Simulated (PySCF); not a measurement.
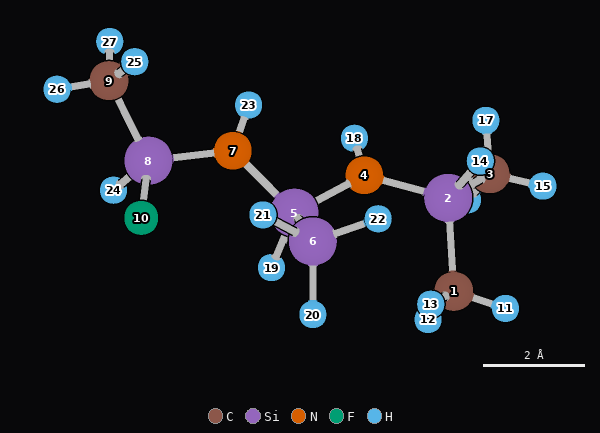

*The structure (ball-and-stick view, seen at a tilt; atoms are numbered from 1 in the order of the input).*

Bond lengths as drawn: C–H 1.09 Å, C–Si 1.89 to 1.90 Å, F–Si 1.62 Å, H–N 1.01 Å, H–Si 1.46 to 1.48 Å, N–Si 1.71 to 1.75 Å and Si–Si 2.30 Å.

**NMR shielding calculation of C$_{3}$H$_{17}$FN$_{2}$Si$_{4}$**

C$_{3}$H$_{17}$FN$_{2}$Si$_{4}$, SMILES C[SiH](C)N[Si@@H]([SiH3])N[Si@H](C)F, computed with GIAO mPW1PW91/6-31G* NMR shielding, non-relativistic, gas phase (PySCF 2.14.0).

The geometry comes from this level: GFN2-xTB. Figures and captions count atoms from 1; the log counts them from 0 in places.

**Input**
```
{"job": {"xc": "mPW1PW91", "basis": "6-31G*", "kind": "nmr", "pop": false}, "charge": 0, "multiplicity": 1}
C      2.812423    -0.554980    -1.687112
Si     2.656222    -0.272145     0.179677
C      3.926043     1.001856     0.794281
N      1.070086     0.342046     0.518839
Si    -0.416261     0.127773    -0.354067
Si    -0.723398    -2.058191    -1.007207
N     -1.624397     0.639492     0.800545
Si    -3.274583     0.963602     0.477840
C     -4.346201     0.578988     1.984430
F     -3.680453    -0.038573    -0.724716
H      3.804487    -0.903056    -1.956906
H      2.619022     0.357369    -2.243077
H      2.097520    -1.300255    -2.020874
H      2.850036    -1.545508     0.900669
H      4.939426     0.655230     0.619964
H      3.812636     1.955827     0.287465
H      3.823350     1.180890     1.860305
H      1.033055     1.008777     1.273084
H     -0.479967     1.136457    -1.434341
H     -0.664684    -2.196842    -2.470568
H     -2.005041    -2.639624    -0.594660
H      0.308835    -2.975248    -0.495473
H     -1.311266     0.783987     1.744626
H     -3.523343     2.280159    -0.100193
H     -4.170219    -0.427766     2.352570
H     -5.398057     0.656936     1.729226
H     -4.155168     1.269223     2.799703
```

The first line tells a small driver script what to run in PySCF; the rest is the geometry in Å.

Run as:
```bash
OMP_NUM_THREADS=1 python <driver script> task.json out
```

**What the program printed**
```
coarse grid: 23504 points
cycle   1  E = -1491.8644257353  dE =  5.957e-01  |g| = 9.185e-01  |ddm| = 4.461e+00
cycle   2  E = -1491.7522748135  dE =  1.122e-01  |g| = 1.189e+00  |ddm| = 1.804e+00
cycle   3  E = -1492.0412358084  dE = -2.890e-01  |g| = 1.095e-01  |ddm| = 1.104e+00
cycle   4  E = -1492.0436622863  dE = -2.426e-03  |g| = 3.496e-02  |ddm| = 1.229e-01
cycle   5  E = -1492.0439665100  dE = -3.042e-04  |g| = 6.998e-03  |ddm| = 3.641e-02
cycle   6  E = -1492.0439769230  dE = -1.041e-05  |g| = 2.910e-03  |ddm| = 9.106e-03
cycle   7  E = -1492.0439788106  dE = -1.888e-06  |g| = 4.096e-04  |ddm| = 3.030e-03
final grid: 206240 points
cycle   8  E = -1491.9343813450  dE = -2.555e-05  |g| = 8.760e-03  |ddm| = 2.324e-02
cycle   9  E = -1491.9343716815  dE =  9.663e-06  |g| = 1.100e-02  |ddm| = 1.749e-02
cycle  10  E = -1491.9344003951  dE = -2.871e-05  |g| = 9.827e-04  |ddm| = 9.922e-03
cycle  11  E = -1491.9344006198  dE = -2.247e-07  |g| = 1.259e-04  |ddm| = 9.927e-04
cycle  12  E = -1491.9344006235  dE = -3.666e-09  |g| = 2.719e-05  |ddm| = 1.580e-04
cycle  13  E = -1491.9344006237  dE = -2.124e-10  |g| = 8.850e-06  |ddm| = 4.312e-05
```

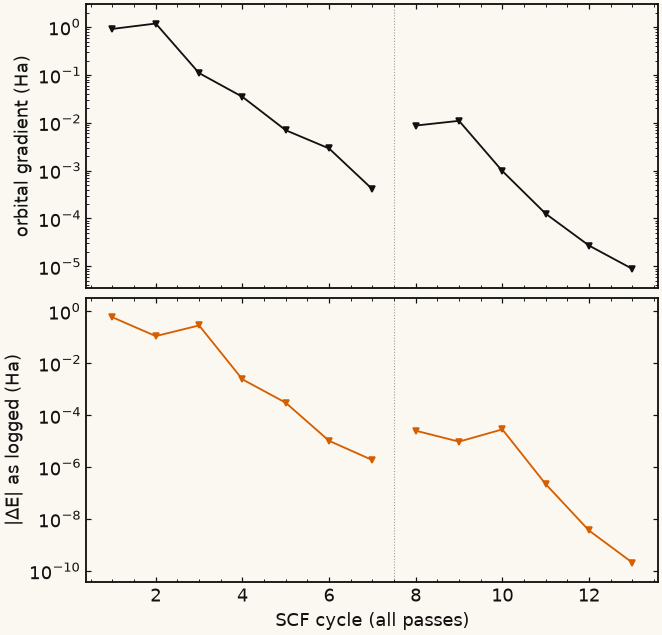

*Convergence of the self-consistent field: orbital gradient and size of the energy change against the SCF cycle. The dotted line marks the change from a coarse to the final integration grid.*

The first 7 cycles use a coarse grid, the final grid takes over at cycle 8, and the field converges after 13 cycles in all.

```
converged SCF energy = -1491.9344006237

GIAO shielding tensors (ppm)
atom      isotropic    diamagn.    paramagn.     s11        s22        s33       span
  0 C      195.878     254.984     -59.106    189.007    197.058    201.568     12.561
  1 Si     420.771     883.416    -462.645    393.226    422.437    446.651     53.426
  2 C      195.552     250.966     -55.414    187.497    196.876    202.283     14.786
  3 N      248.594     326.594     -78.000    200.716    258.456    286.610     85.894
  4 Si     416.819     884.698    -467.880    384.998    420.305    445.153     60.155
  5 Si     493.489     885.390    -391.902    469.448    504.503    506.516     37.067
  6 N      235.439     327.083     -91.644    180.609    241.260    284.446    103.837
  7 Si     407.402     881.480    -474.078    371.664    423.373    427.168     55.504
  8 C      194.308     250.575     -56.267    188.134    190.460    204.331     16.198
  9 F      354.924     470.975    -116.050    320.007    361.103    383.663     63.656
 10 H       32.439      29.816       2.624     27.669     29.489     40.160     12.492
 11 H       32.182      32.743      -0.561     28.936     29.960     37.649      8.713
 12 H       32.276      33.482      -1.206     26.783     31.458     38.587     11.804
 13 H       26.964      31.936      -4.972     23.551     25.468     31.874      8.324
 14 H       32.457      28.306       4.151     27.792     29.605     39.976     12.184
 15 H       32.308      30.794       1.513     28.275     30.561     38.087      9.813
 16 H       32.358      30.541       1.817     27.807     30.419     38.848     11.041
 17 H       33.267      35.783      -2.517     23.338     33.653     42.808     19.470
 18 H       26.033      34.087      -8.054     22.179     25.548     30.373      8.195
 19 H       28.798      31.998      -3.200     25.620     27.078     33.696      8.076
 20 H       28.786      32.387      -3.601     24.784     28.168     33.406      8.622
 21 H       28.759      33.019      -4.259     25.129     28.204     32.946      7.817
 22 H       33.109      35.657      -2.547     24.565     33.034     41.730     17.165
 23 H       26.658      30.192      -3.534     23.326     24.227     32.419      9.093
 24 H       32.102      30.935       1.167     27.743     30.925     37.639      9.896
 25 H       32.219      26.287       5.932     27.791     29.299     39.568     11.778
 26 H       32.572      29.342       3.230     28.252     30.553     38.912     10.661
```

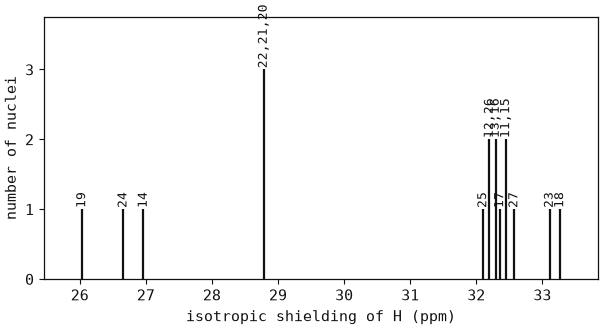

*Isotropic shieldings of the hydrogen nuclei in this fixed geometry, labelled by atom number; shielding grows to the right, so chemical shift grows to the left.*

The least shielded is H19 (26.0 ppm), the most shielded H18 (33.3 ppm).

**Results in brief**

- outcome: converged
- total energy: −1491.934401 hartree
- HOMO: −6.76 eV
- LUMO: 0.25 eV
- dipole moment: 3.27 D
- isotropic shielding, C: 194.3 to 195.9 ppm
- isotropic shielding, Si: 407.4 to 493.5 ppm
- isotropic shielding, N: 235.4 to 248.6 ppm
- isotropic shielding, F: 354.9 ppm
- isotropic shielding, H: 26.0 to 33.3 ppm
- hardware: 1 CPU thread, shared host
- wall time: 69 s
- peak memory: 1.1 GiB

Hardware: one thread of Arm Neoverse N1. The machine was shared with other jobs.
